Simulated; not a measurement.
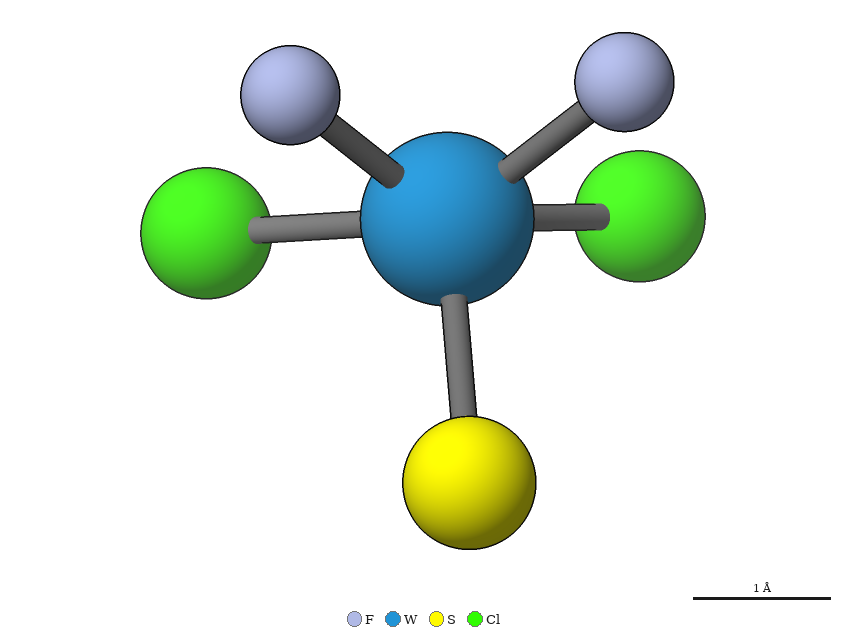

The picture shows the input geometry.

Input:

```yaml
crystal:
  periodic: [false, false, false]
  atoms:
    - {symbol: F, position_ang: [-0.108820, -0.978954, 1.630805]}
    - {symbol: W, position_ang: [0.032831, -0.063617, 0.022621]}
    - {symbol: F, position_ang: [1.831272, -0.488963, 0.192444]}
    - {symbol: S, position_ang: [-0.723299, -1.351886, -1.436085]}
    - {symbol: Cl, position_ang: [0.741973, 1.759397, -1.137573]}
    - {symbol: Cl, position_ang: [-1.773968, 1.124024, 0.727788]}
basis:
  gaussian: {orbitals: def2-SVP}
hamiltonian: {xc: {name: r2SCAN}}
md: {timestep: 0.5 fs, n_steps: 50, ensemble: nvt_nose_hoover, temperature: 1000, initial_velocities: maxwell_boltzmann, seed: 523}
```

It was started with:

```sh
dft run in.yaml --threads 4 --pin off --events-out ev --progress --plain --max-ram 10444MiB
```

Result (its end):

```
mean field -43127.90199739 eV, -1584.9211652621 hartree, gradient 2.0e-5 eV, S^2 0.000000; 0 other end points of the search recorded, 0 dependent functions left out
the calculation of the forces begins
reference -43127.90202005 eV, -1584.9211660948 hartree; 41, 41 occupied and 73, 73 virtual orbitals, 1198 factors
1198 factors; their error is unknown
mean field -43127.90199739 eV, -1584.9211652621 hartree, gradient 2.0e-5 eV, S^2 0.000000; 1 other end points of the search recorded, 0 dependent functions left out
the calculation of the forces begins
reference -43127.90202005 eV, -1584.9211660948 hartree; 41, 41 occupied and 73, 73 virtual orbitals, 1198 factors
md step    50: t =    25.00 fs  T =   429.1 K  F+E_penalty+E_count = -43127.90199739 eV  E_kin = 0.221878 eV  conserved = -43127.68367128 eV  (36 SCF iters)
Total energy: -43127.90202005 eV, -1584.9211660948 hartree
Atom 0 at    -0.053127    -1.148771     1.561978 Å, force    -0.532512     0.776195    -0.090259 eV/Å
Atom 1 at     0.027745    -0.030146     0.041426 Å, force     0.996089    -0.603373    -0.384015 eV/Å
Atom 2 at     1.823307    -0.644926     0.231226 Å, force    -0.599232     0.996134    -0.426732 eV/Å
Atom 3 at    -0.701544    -1.369202    -1.405664 Å, force    -0.094307     0.308709    -0.084482 eV/Å
Atom 4 at     0.830395     1.818986    -1.288005 Å, force    -0.525611    -1.240390     1.121218 eV/Å
Atom 5 at    -1.881267     1.081113     0.769290 Å, force     0.755573    -0.237276    -0.135729 eV/Å
Dipole moment:    -0.210293     0.012789    -0.115879 e Å
```

The calculation finished and met its thresholds.

A run of the calculation behind this (6 atoms in its input) took 2.8 min of wall time on 4 threads of Arm Neoverse V2. The host was shared with other jobs. The program was a development build.
